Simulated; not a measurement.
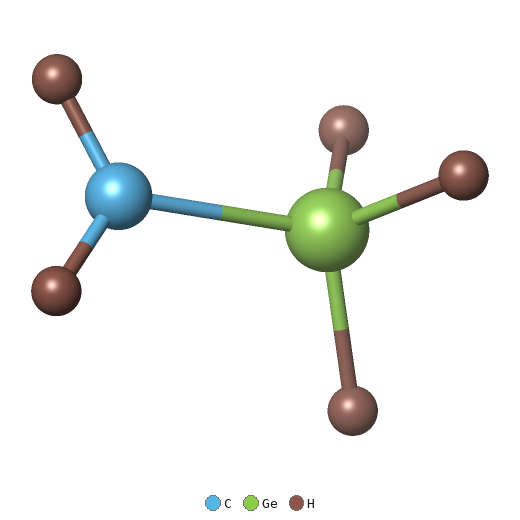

(Drawn from a calculation with the program.)

The picture shows a molecular structure as a ball-and-stick model. Every bond is drawn as one stick, whatever its order.

The species is neutral and a spin doublet.

Identify the structure.

Formula CH5Ge. Its SMILES string is `[CH2][GeH3]`. It is an open-shell species. Coordination: 1 C trigonal planar; 1 Ge tetrahedral.

Timing: the run behind this (7 atoms in its input) took 3.2 s (wall time) on 4 threads (processor not recorded). The program was a development build.
